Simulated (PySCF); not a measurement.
# Run report: SiH4O4, NMR shielding calculation

System: SiH4O4 (monosilicic acid).
Method: GIAO LC-wPBE/pcseg-1 NMR shielding, non-relativistic, gas phase (PySCF 2.14.0).

Some settings of this run were made unusual or wrong on purpose. The geometry was changed on purpose from one at this level: GFN2-xTB, altered. Figures and captions count atoms from 1; the log counts them from 0 in places.

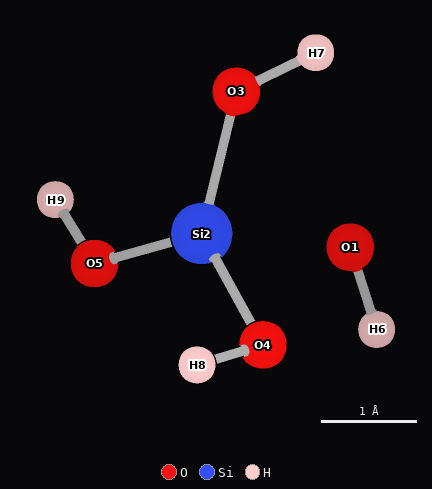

Figure 1. The input geometry (ball-and-stick view, seen at a tilt; atoms are numbered from 1 in the order of the input). Sticks are drawn by distance; a stretched bond gets none, so the picture shows separate pieces.

### Outcome

```csv
quantity,value
outcome,converged
total energy,−592.523161 hartree
HOMO,−8.30 eV
LUMO,0.99 eV
dipole moment,5.43 D
"isotropic shielding, O",284.4 to 297.7 ppm
"isotropic shielding, Si",409.5 ppm
"isotropic shielding, H",28.0 to 32.0 ppm
hardware,"1 CPU thread, shared host"
wall time,4.2 s
peak memory,0.47 GiB
```

### Diagnosis

Some settings of this run were drawn to be unusual or wrong. It converged; results that depend on the unusual settings are not reference values.

### Input file
```
{"job": {"kind": "nmr", "xc": "LC-wPBE", "basis": "pcseg-1", "pop": false, "scf": {"conv": 0.1, "max_cycle": 84}}, "charge": 0, "multiplicity": 1}
O      0.516668     1.304714    -0.823487
Si    -0.152863    -0.390114     0.244427
O      1.146304    -1.139508    -0.171711
O     -1.456836    -0.382174    -0.606583
O     -0.200108     0.222030     1.594804
H     -0.105980     2.003142    -1.001237
H      1.533570    -1.269285    -1.032078
H     -1.996119    -1.005358    -0.129414
H      0.574419     0.271433     2.146541
```

The first line tells a small driver script what to run in PySCF; the rest is the geometry in Å.

Run as:
```bash
OMP_NUM_THREADS=1 python <driver script> task.json out
```

### What the program printed
```
final grid: 78248 points
cycle   1  E = -592.2586324628  dE =  9.623e-01  |g| = 1.162e+00  |ddm| = 3.104e+00
cycle   2  E = -592.2809871469  dE = -2.235e-02  |g| = 1.167e+00  |ddm| = 1.591e+00
cycle   3  E = -592.5219039836  dE = -2.409e-01  |g| = 8.907e-02  |ddm| = 7.874e-01
cycle   4  E = -592.5231609903  dE = -1.257e-03  |g| = 5.038e-02  |ddm| = 8.772e-02
converged SCF energy = -592.5231609903

GIAO shielding tensors (ppm)
atom      isotropic    diamagn.    paramagn.     s11        s22        s33       span
  0 O      297.674     392.788     -95.114    258.535    265.398    369.089    110.554
  1 Si     409.461     884.306    -474.845    332.281    425.659    470.442    138.161
  2 O      284.435     386.188    -101.753    245.664    280.682    326.959     81.295
  3 O      294.686     381.847     -87.161    270.507    292.365    321.186     50.680
  4 O      295.171     382.240     -87.069    259.780    289.775    335.958     76.178
  5 H       32.032      34.735      -2.703     25.030     26.431     44.634     19.605
  6 H       27.957      31.044      -3.087     20.137     22.121     41.613     21.475
  7 H       31.879      30.109       1.771     23.259     26.529     45.850     22.591
  8 H       28.563      30.003      -1.439     20.496     22.665     42.530     22.034
```

Hardware: one thread of Intel Xeon 6975P-C. The machine was shared with other jobs.
